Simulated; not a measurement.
CH$_{3}$F···CH$_{5}$Si (doublet)

Input

```
crystal:
  periodic: [false, false, false]
  atoms:
    - {symbol: H, position_ang: [-0.076985, -1.847146, 0.077813]}
    - {symbol: C, position_ang: [0.542754, 0.617166, 1.428902]}
    - {symbol: Si, position_ang: [0.173838, 1.915184, 0.174093]}
    - {symbol: C, position_ang: [-0.449171, -2.031840, -0.932452]}
    - {symbol: F, position_ang: [-0.614770, -0.823551, -1.573477]}
    - {symbol: H, position_ang: [1.529577, 0.179561, 1.543992]}
    - {symbol: H, position_ang: [-0.192091, 0.278623, 2.152737]}
    - {symbol: H, position_ang: [0.457152, 3.267942, 0.741433]}
    - {symbol: H, position_ang: [1.032774, 1.743371, -1.024994]}
    - {symbol: H, position_ang: [-1.260521, 1.880882, -0.208531]}
    - {symbol: H, position_ang: [0.269767, -2.634822, -1.491376]}
    - {symbol: H, position_ang: [-1.412124, -2.545272, -0.888140]}
basis:
  gaussian: {orbitals: def2-TZVPP}
magnetization: {spin_polarized: true, initial_magnetization: 1}
hamiltonian: {xc: pbe0, dispersion: d4}
output: {orbitals: {seedname: orbitals}}
```

Launched as:

```sh
dft run in.yaml --threads 8 --pin off --events-out ev --progress --plain --max-ram 19148MiB
```

The product side of a reaction path; geometry: PBE0-D4/def2-TZVP.

All numbers below come from an electronic-structure code, UKS PBE0-D4/def2-TZVPP.

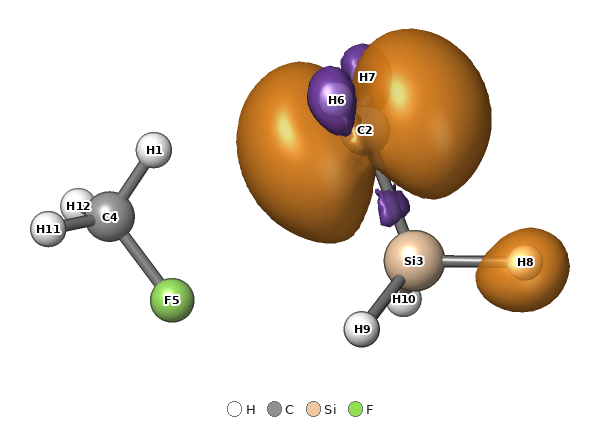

Figure 1. Isosurfaces of the spin density at +0.015 (orange) and −0.015 e/Å³ (purple), seen at an oblique angle.

Question: Which atoms carry the spin?

Answer: The unpaired spin (1 electron) lies mostly on C2 (about 0.7) and Si3 (about 0.1), in electrons by Hirshfeld's partition.

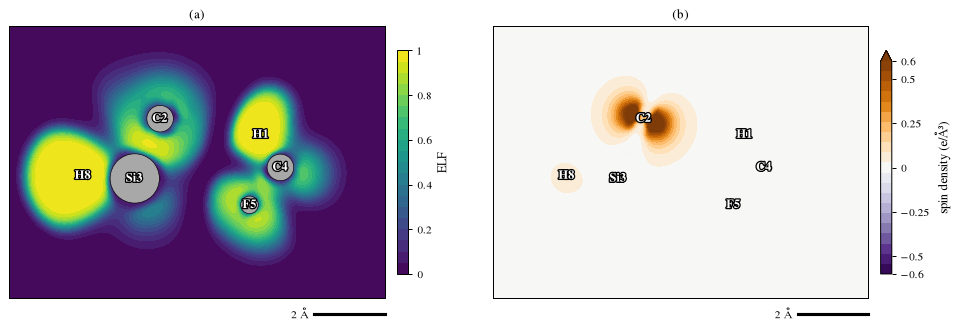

Figure 2. (a) electron localisation function; (b) spin density (α minus β) on the plane of atoms H1, C4 and F5. Grey discs cover the atomic cores in the ELF map.

Question: Interpret the plot.

Answer:
- The section cuts through H, C, Si and F sites.
- Si3···F5 (3.34 Å): the ELF dips to about 0 between them; a weak contact between the two molecules.
- C–F (1.38 Å): the ELF peaks at about 0.80 between the atoms: a polar covalent bond.
- C–Si (1.84 Å): the ELF peaks at about 0.95 between the atoms; a shared electron pair.
- C–H (1.09 Å): the ELF climbs to about 1 towards the hydrogen, as it does in any bond to H (an ordinary covalent bond to hydrogen).
- Si–H (1.49 Å): the ELF climbs to about 1 towards the hydrogen.
- The ELF also peaks beside F5, away from the bonds: non-bonding electrons, paired or unpaired.

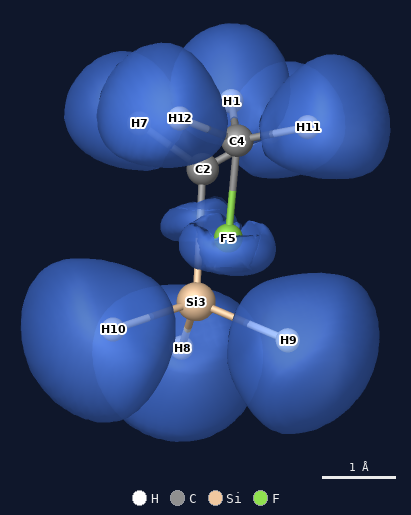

Figure 3. Isosurface of the ELF at 0.85 (blue), seen at an oblique angle. Core shells and regions of very low density are left out.

Question: Describe the localisation domains.

Answer: The ELF exceeds this value in one region between bonded C–Si atoms (shared pairs), eight regions around hydrogen nuclei and one region wrapped around F (its lone pairs, merged into a ring or cap).

Cost: the PBE0-D4/def2-TZVPP run behind this (12 atoms in its input) took 2.8 s on 8 threads of Arm Neoverse V1. The host was shared with other jobs. The program was a development build.
